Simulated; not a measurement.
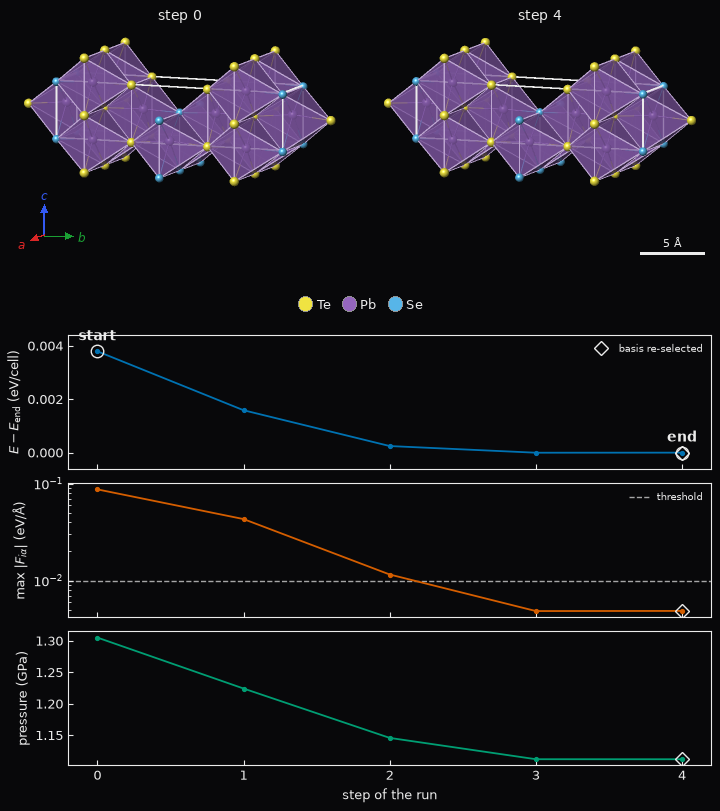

First and last geometry of a relaxation of a crystal of Te$_{2}$Pb$_{3}$Se (a generated structure, set up in Imm2), with the history of the run. The picture is a polyhedral view of the conventional cell (2 times the calculation's cell), seen slightly off an axis. Lengths and directions refer to the drawn axes.

All numbers below come from an electronic-structure code, DFT PBE, scalar-relativistic, plane waves, PAW. Settings: plane-wave cutoff 420 eV; k-point mesh 8 × 8 × 8; occupations gaussian; smearing width 0.02 eV; no spin polarisation; cell relaxed at fixed volume; force threshold 0.01 eV/Å; at most 30 steps.

### What do the curves and the structures tell?

It converged. The energy falls by 3.8 meV per cell of the calculation in 3 accepted moves (4 points after the start). Largest force component: 0.087 eV/Å at the start, 0.0049 eV/Å at the end. Pressure: 1.31 GPa at the start and 1.11 GPa at the end. At 1 point the geometry stayed and the basis and grid were re-selected for the new cell (energy shift of less than 0.05 meV per cell of the calculation at most each time). A Pb atom moves most relative to the cell: 0.047 Å along −c. Largest moves by element: Pb 0.047 Å, Se 0.035 Å, Te 0.016 Å. The drawn cell changes at constant volume: a 4.517 → 4.526 Å (+0.2 %), b 19.138 → 19.173 Å (+0.2 %), c 4.585 → 4.567 Å (−0.4 %). Near-neighbour distances that change, for instance: Pb–Se 3.477 → 3.411 Å, Pb–Se 2.978 → 3.030 Å, Pb–Te 3.271 → 3.250 Å, Pb–Te 3.171 → 3.187 Å. Among the angles between lasting bonds that change: Te–Pb–Te 169.9° → 172.2°. The space group stays Imm2 (No. 44).

The PBE fixed-volume relaxation behind this (6 atoms in its input) needed 53 s of wall time on 4 threads of Intel Xeon 6975P-C (Granite Rapids), with a peak memory of 1.1 GiB. Launch command: `dft run input.yaml --threads 4 --pin off --max-ram 8192MiB --backend cpu --events-out ev --progress --plain --runs-dir out`. The host was shared, and the program was a development build.
